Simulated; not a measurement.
# Layer-resolved density of states of Ni(331)

The density of states of Ni(331), projected onto the atoms of each layer (PBE, 24 × 12 k-points in the plane). Symbols along the top name the layers, the dashed line is the Fermi level. The brightest or darkest 1 % of values share one colour.

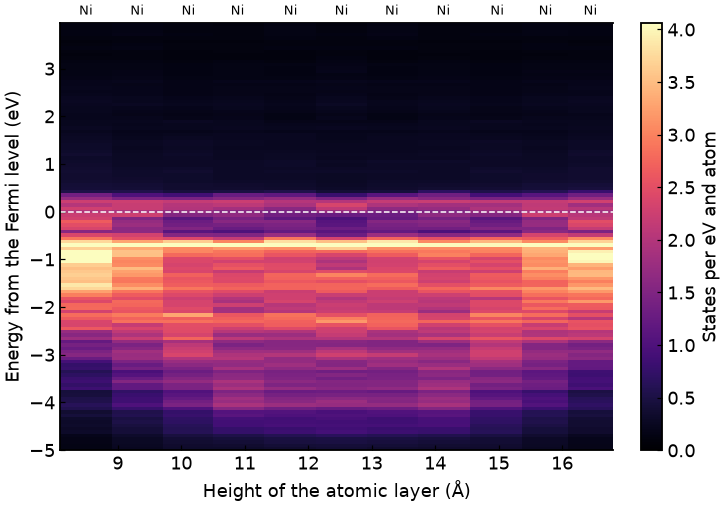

Within 1 eV of the Fermi level the lowest layer holds 2.06 states per eV and atom, the topmost 1.95 and the middle one 1.48. Near the lower face the layers keep the bulk's spacing, near the upper one they are relaxed.

Values given without a source come from calculations.

The run (SCF and DOS, PBE, spin-polarised, Ni, 11 atoms, k-mesh 24×12×1, cutoff 420 eV) took 20 min on 4 threads of Arm Neoverse V1, shared host.
